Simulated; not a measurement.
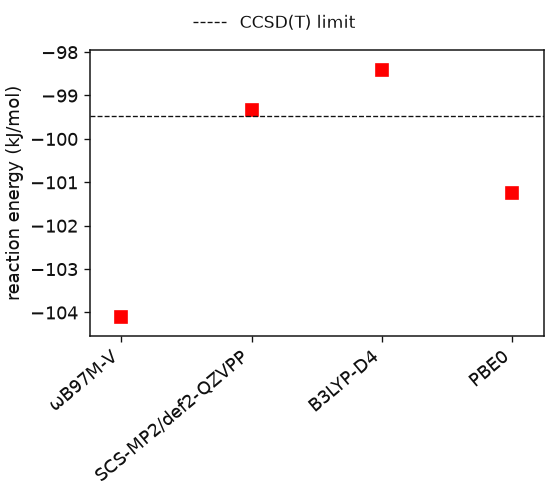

Electronic reaction energy of C₂H₉GaSi ([SiH3]C[CH2][GaH2]) + SiH₄O (O[SiH3]) → CH₇GaOSi (O[SiH2][CH2][GaH2]) + CH₆Si (C[SiH3]) (SMILES in brackets) at several levels (functionals in def2-TZVPP unless a basis is named), isolated molecules at PBE0-D4 triple-zeta geometries, minima by their frequencies, no zero-point or thermal terms. The line is frozen-core CCSD(T) at the basis limit (MP2 extrapolated from triple and quadruple zeta, plus CCSD(T) less MP2 in a smaller set). No dispersion term is added to PBE0. The distance of SCS-MP2/def2-QZVPP to the limit includes basis error.

What range do the values span, the line included?

From −104.1 kJ/mol (ωB97M-V) to −98.4 kJ/mol (B3LYP-D4).

What do zero-point energy and temperature add?

Zero-point change 2.8 kJ/mol; at 298.15 K and 1 bar the CCSD(T) limit plus thermal terms gives an enthalpy of reaction of −96.0 and a free energy of −95.5 kJ/mol (harmonic PBE0-D4 modes, ideal gas).

Known limits of this run: no scalar relativity up to krypton; outer-core shells are correlated without core-valence functions, which makes the correlated values less sure; one conformer of each flexible molecule.
